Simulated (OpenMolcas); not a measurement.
# A workflow on HF (hydrogen fluoride)

Wanted: the energy (HF/ANO-L-MB), then a single-point energy (CASSCF(8,5)/ANO-L-VDZ), then the energy (CASPT2(8,5)/ANO-L-VDZ) of HF (hydrogen fluoride). 

The results are computed with OpenMolcas 26.06.

## (1) The molecule

The species is HF (2 atoms), meant as a singlet with charge 0. As SMILES, `F`. The coordinates come from a PBE0-D4/def2-TZVP relaxation.

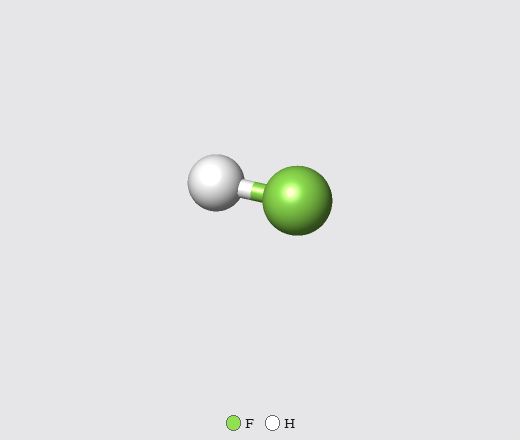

Viewed from a chosen angle; fluorine green, hydrogen white.

## (2) The energy at HF/ANO-L-MB (run 1)

step1.inp

```
&GATEWAY
  COORD
  2
  bohr
  F     -0.73699319     0.27325440    -0.37114221
  H      0.73699319    -0.27325440     0.37114221
  BASIS = ANO-L-MB
  GROUP = NoSym

&SEWARD

&SCF
  PRORBITALS = 1 1
```

The run is started by

```console
$ export MOLCAS_MEM=1860
$ pymolcas step1.inp > step1.log
```

The log of the run:

```text
--- Start Module: gateway ---
[...]
--- Stop Module: gateway /rc=_RC_ALL_IS_WELL_ ---
--- Start Module: seward ---
[...]
      Basis functions            6
--- Stop Module: seward /rc=_RC_ALL_IS_WELL_ ---
--- Start Module: scf ---
[...]
       Convergence after   6 Iterations
[...]
::    Total SCF energy                                -99.9840559134
[...]
      Total spin, S                                     0.0000000000
[...]
      Total electronic charge=   10.000000
      Total            charge=   -0.000000
[...]
      Dipole Moment (debye):
      Origin of the operator (angstrom)=   -0.3507    0.1300   -0.1766
                   X=  1.6529E+00               Y= -6.1283E-01               Z=  8.3237E-01           Total=  1.9495E+00
      Quadrupole Moment (debye*angstrom):
[...]
--- Stop Module: scf /rc=_RC_ALL_IS_WELL_ ---
[...]
```

Wall time 1.6 s (1 thread of Arm Neoverse V1, shared host); peak memory 0.37 GiB.

## (3) A single-point energy at CASSCF(8,5)/ANO-L-VDZ (RICD fitting) (run 2)

step2.input

```
&GATEWAY
COORD
2
bohr
F     -0.73699319     0.27325440    -0.37114221
H      0.73699319    -0.27325440     0.37114221
BASIS
ANO-L-MB
GROUP
NoSym
&SEWARD
&RASSCF
FILEORB
$CurrDir/step1.ScfOrb
SPIN
1
NACTEL
8 0 0
INACTIVE
1
RAS2
5
ORBLISTING
Nothing
>>> COPY $Project.RunFile RUNFIL1
>>> COPY $Project.RasOrb INPORB
&GATEWAY
COORD
2
bohr
F     -0.73699319     0.27325440    -0.37114221
H      0.73699319    -0.27325440     0.37114221
BASIS
ANO-L-VDZ
GROUP
NoSym
RICD
&SEWARD
>>> COPY $Project.RunFile RUNFIL2
&EXPBAS
&RASSCF
FILEORB
$Project.ExpOrb
SPIN
1
NACTEL
8 0 0
INACTIVE
1
RAS2
5
ORBLISTING
Nothing
ORBAPPEAR
Compact
```

The run is started by

```console
$ export MOLCAS_MEM=1860
$ pymolcas step2.input > step2.log
```

The log of the run:

```text
--- Start Module: gateway ---
[...]
--- Stop Module: gateway /rc=_RC_ALL_IS_WELL_ ---
[...]
      Basis functions            6
[...]
      Number of active orbitals                  5
[...]
      Spin quantum number                      0.0
[...]
      Active orbitals                            5
[...]
      Number of CSFs                            15
[...]
      Number of root(s) required                 1
[...]
      Convergence after  4 iterations
[...]
      printout of CI-coefficients larger than  0.05 for root  1
      energy=    -100.005148
      conf/sym  11111     Coeff  Weight
             1  22220  -0.99395 0.98795
            13  20222   0.10704 0.01146
      Natural orbitals and occupation numbers for root  1
      sym 1:   1.999666   1.977086   1.999571   1.999571   0.024107
      ************************************************************************************************************************
      *                                                    Final results                                                     *
[...]
::    RASSCF root number  1 Total energy:   -100.00514799
[...]
      Basis functions           11
[...]
--- Start Module: expbas ---
[...]
--- Stop Module: expbas /rc=_RC_ALL_IS_WELL_ ---
--- Start Module: rasscf ---
[...]
      Convergence after 10 iterations
[...]
      Natural orbitals and occupation numbers for root  1
      sym 1:   1.999702   1.974424   1.999768   1.999768   0.026338
      ************************************************************************************************************************
      *                                                    Final results                                                     *
[...]
::    RASSCF root number  1 Total energy:   -100.05019471
[...]
      Total electronic charge=   10.000000
      Total            charge=   -0.000000
[...]
      Dipole Moment (debye):
      Origin of the operator (angstrom)=   -0.3507    0.1300   -0.1766
                   X=  1.7920E+00               Y= -6.6442E-01               Z=  9.0244E-01           Total=  2.1136E+00
      Quadrupole Moment (debye*angstrom):
[...]
--- Stop Module: rasscf /rc=_RC_ALL_IS_WELL_ ---
[...]
```

Wall time 3.3 s (1 thread of Arm Neoverse V1, shared host); peak memory 0.37 GiB.

## (4) A single-point energy at CASPT2(8,5)/ANO-L-VDZ (RICD fitting, ipea shift 0.25 Eh, pt2 variant SS) (run 3)

step3.inp

```
&gateway
coord
2
bohr
F     -0.73699319     0.27325440    -0.37114221
H      0.73699319    -0.27325440     0.37114221
basis=ANO-L-VDZ
group=NoSym
ricd
&seward
&rasscf
fileorb=$CurrDir/step2.RasOrb
spin=1
nactel=8 0 0
inactive=1
ras2=5
orblisting=Nothing
orbappear=Compact
&caspt2
imaginary=0.2
```

The run is started by

```console
$ export MOLCAS_MEM=1860
$ pymolcas step3.inp > step3.log
```

The log of the run:

```text
--- Start Module: gateway ---
[...]
--- Stop Module: gateway /rc=_RC_ALL_IS_WELL_ ---
[...]
      Basis functions           11
[...]
--- Start Module: rasscf ---
[...]
      Number of active orbitals                  5
[...]
      Spin quantum number                      0.0
[...]
      Active orbitals                            5
[...]
      Number of CSFs                            15
[...]
      Number of root(s) required                 1
[...]
      Convergence after  4 iterations
[...]
      printout of CI-coefficients larger than  0.05 for root  1
      energy=    -100.050195
      conf/sym  11111     Coeff  Weight
             1  22220  -0.99339 0.98683
            13  20222   0.11308 0.01279
      Natural orbitals and occupation numbers for root  1
      sym 1:   1.999702   1.974424   1.999768   1.999768   0.026338
      ************************************************************************************************************************
      *                                                    Final results                                                     *
[...]
::    RASSCF root number  1 Total energy:   -100.05019471
[...]
      Total electronic charge=   10.000000
      Total            charge=   -0.000000
[...]
      Dipole Moment (debye):
      Origin of the operator (angstrom)=   -0.3507    0.1300   -0.1766
                   X=  1.7920E+00               Y= -6.6442E-01               Z=  9.0244E-01           Total=  2.1136E+00
      Quadrupole Moment (debye*angstrom):
[...]
--- Stop Module: rasscf /rc=_RC_ALL_IS_WELL_ ---
--- Start Module: caspt2 ---
[...]
      E2 (Variational):          -0.1001910814
      Total energy:            -100.1503857964
[...]
      Reference weight:           0.97139
[...]
::    CASPT2 Root  1     Total energy:   -100.15038580
[...]
--- Stop Module: caspt2 /rc=_RC_ALL_IS_WELL_ ---
[...]
```

Run time: 1.8 s. Hardware: 1 thread of Arm Neoverse V1, shared host; peak memory 0.083 GiB.

## (5) Summary of results

| quantity | value |
| --- | --- |
| run 1, HF/ANO-L-MB: total energy | -99.98406 Eh |
| run 1, HF/ANO-L-MB: dipole moment | 1.95 D |
| run 1, HF/ANO-L-MB: HOMO energy | -17.77 eV |
| run 1, HF/ANO-L-MB: LUMO energy | 11.47 eV |
| run 1, HF/ANO-L-MB: HOMO–LUMO gap | 29.24 eV |
| run 2, CASSCF(8,5)/ANO-L-VDZ: total energy | -100.05019 Eh |
| run 2, CASSCF(8,5)/ANO-L-VDZ: dipole moment (CASSCF density) | 2.11 D |
| run 3, CASPT2(8,5)/ANO-L-VDZ: total energy | -100.15039 Eh |
| run 3, CASPT2(8,5)/ANO-L-VDZ: dipole moment (CASSCF density) | 2.11 D |
